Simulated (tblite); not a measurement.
**Frequency calculation of C₂H₃F₃**

- system: C₂H₃F₃ (1,1,2-trifluoroethane)
- method: GFN2-xTB harmonic vibrations, gas phase (tblite 0.8.0)

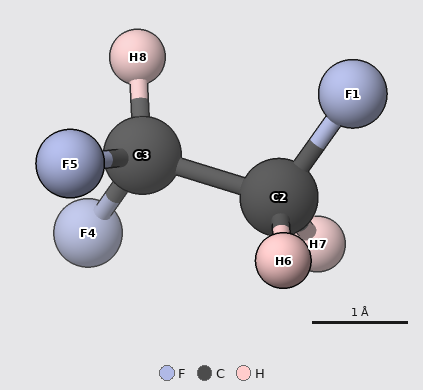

Figure 1. The structure (ball-and-stick view, seen at a tilt; atoms are numbered from 1 in the order of the input). Bond lengths as drawn: C–C 1.53 Å, C–F 1.35 to 1.36 Å and C–H 1.09 to 1.10 Å.

Summary:

| quantity | value |
| --- | --- |
| outcome | converged |
| total energy | −544.3072 eV |
| zero-point energy | 31.6360 kcal/mol |
| hardware | 1 CPU thread, shared host |
| peak memory | 0.19 GiB |

Input file:
```
{"job": {"kind": "ir", "xc": "GFN2-xTB", "basis": "xTB"}, "charge": 0, "multiplicity": 1}
F      1.477286     0.366908    -0.944866
C      0.763821    -0.152819     0.095711
C     -0.725582     0.127064    -0.108178
F     -1.460426    -0.891067     0.394553
F     -1.113422     1.237048     0.556058
H      1.124061     0.313480     1.017804
H      0.934470    -1.233805     0.111034
H     -0.982095     0.252015    -1.171246
```

The first line tells a small driver script what to run in tblite; the rest is the geometry in Å.

Run as:
```bash
OMP_NUM_THREADS=1 python <driver script> task.json out
```

Log:
```
mode    cm-1     km/mol
  1      49.2     15.15
  2     283.1     14.39
  3     391.9      3.59
  4     425.7     35.50
  5     555.3     10.07
  6     891.3     37.57
  7    1014.7     42.12
  8    1071.0     71.99
  9    1072.3    153.62
 10    1102.6     66.44
 11    1190.4     21.78
 12    1238.4     14.17
 13    1263.5     27.98
 14    1326.5      3.87
 15    1407.9      7.18
 16    2906.9     13.30
 17    2966.9      9.89
 18    2972.1      5.89
ZPE 132.365  H(298)-E 148.320  G(298)-E 57.134 kJ/mol  S 305.84 J/(mol K)
```

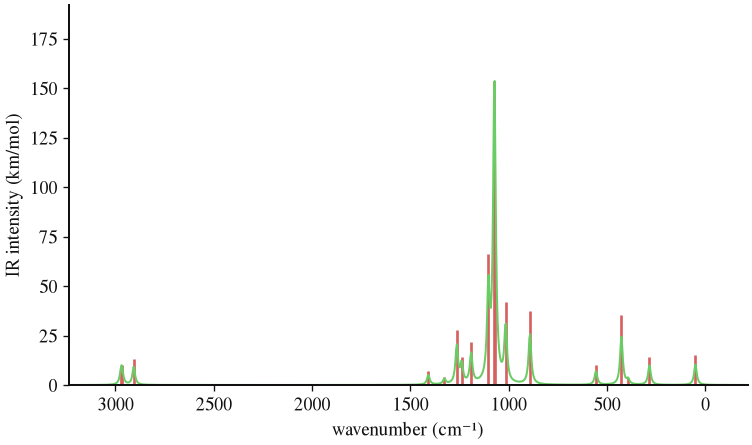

Figure 2. Harmonic infrared spectrum, unscaled: sticks (degenerate modes added up, dark ones marked on the axis) with a Lorentzian envelope of 16 cm⁻¹ full width, scaled to the tallest stick. 18 modes from 49 to 2972 cm⁻¹, none imaginary. The strongest line is at 1072 cm⁻¹ (154 km/mol).

Run time: the GFN2-xTB harmonic vibrations run behind this (8 atoms in its input) took 0.12 s of wall time on one thread of Arm Neoverse V1. The machine was shared, so the time is rough.
